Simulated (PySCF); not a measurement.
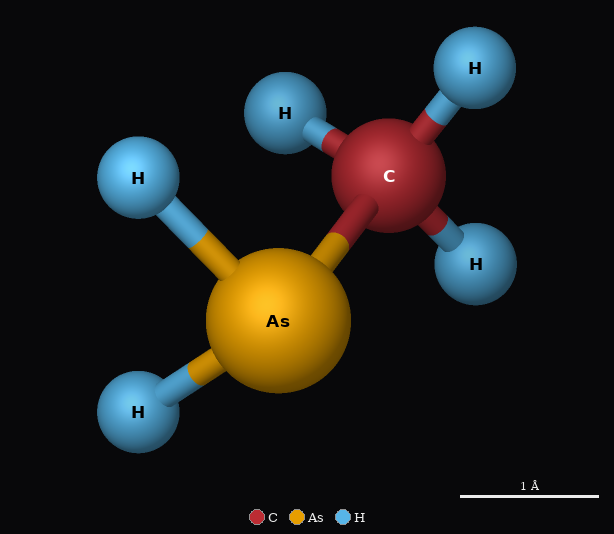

Ball-and-stick drawing of a structure.

Computed geometry: GFN2-xTB optimisation. No frequency run is at hand to confirm it as a minimum.

**Give the formula.**

CH5As, 7 atoms: 1 carbon, 5 hydrogen and 1 arsenic.

**What is the point group of this geometry?**

Cs.

**How many sets of symmetry-equivalent atoms are there?**

5: 1 C, 1 As, 2 H, 1 H, 2 H.

**How many bonds of each kind are drawn?**

3 C–H, 2 As–H, 1 C–As.

More results for the same structure follow; atom numbers are the same in all pictures, views and colours differ.

**Dipole moment**

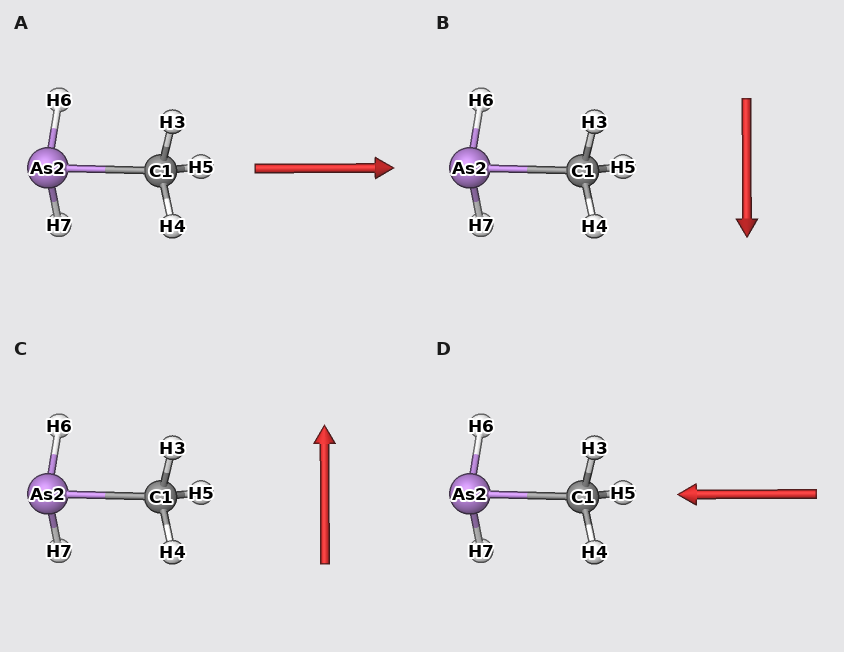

The same molecule four times, each with an arrow. No frequency run is at hand to confirm it as a minimum. Method: ωB97X-D/def2-SVPD, gas phase (PySCF 2.14.0).

**Which arrow points along the dipole moment, from the negative to the positive end?**

A. The dipole moment is 0.93 D; it points from the side of As2 to the side of H5 (the outermost atoms at the two ends).

**Core levels**

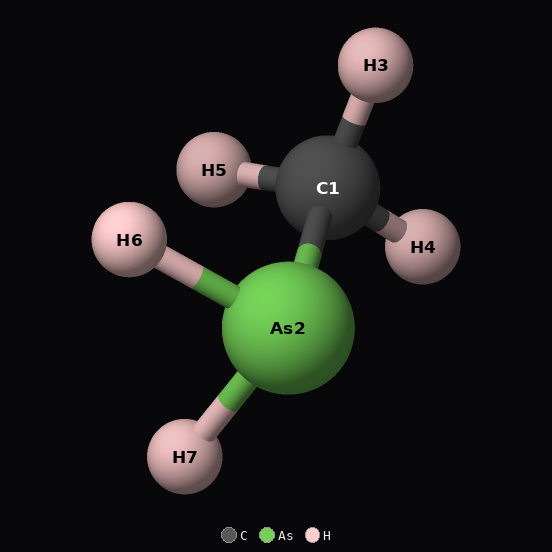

No frequency run is at hand to confirm it as a minimum. Properties computed with delta-SCF UKS SCAN, pcX-2 on the ionised atom, pcseg-1 elsewhere, spin-free X2C (PySCF 2.14.0).

Give the core-electron binding energies (to vacuum) of C1 1s.

```tsv
atom	level	binding energy (eV)
C1	1s	290.5
```

**Excitation**

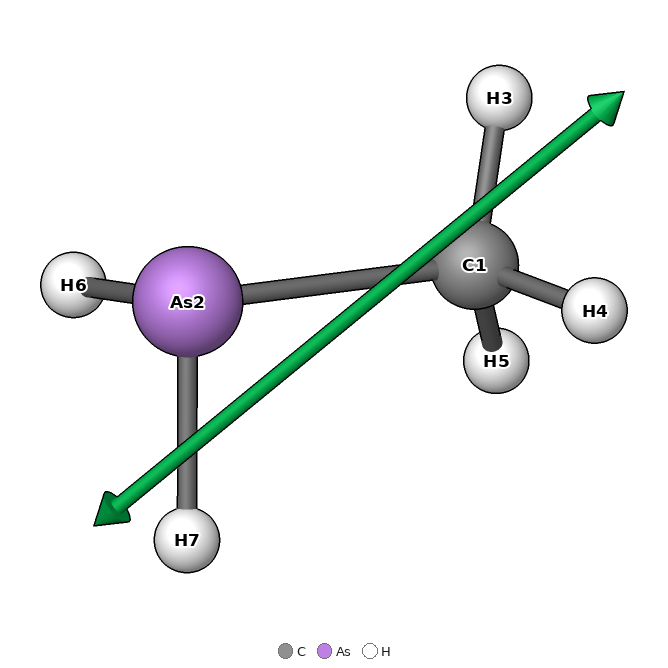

The double arrow shows the direction of the transition dipole to excited singlet state 1 (its length means nothing). No frequency run is at hand to confirm it as a minimum. Properties computed with TDDFT ωB97X-D/def2-SVPD, vertical, gas phase, core orbitals frozen in the response (PySCF 2.14.0).

**Where does the transition lie, and how strong is it?**

6.55 eV (189 nm), oscillator strength 0.083, mainly HOMO → LUMO (weight 0.94); transition dipole 1.82 D.

The geometry is semi-empirical. Around As such bond lengths and angles can be off by a tenth of an ångström or more and by several degrees, and values that hang on the shape move with them.

Run times: of two timed runs behind this (inputs of 7 atoms), the shorter took 4 s of wall time and the longer 5.3 s, on one thread (processor not recorded). For example: TDDFT wB97X-D/def2-SVPD, 5.3 s.
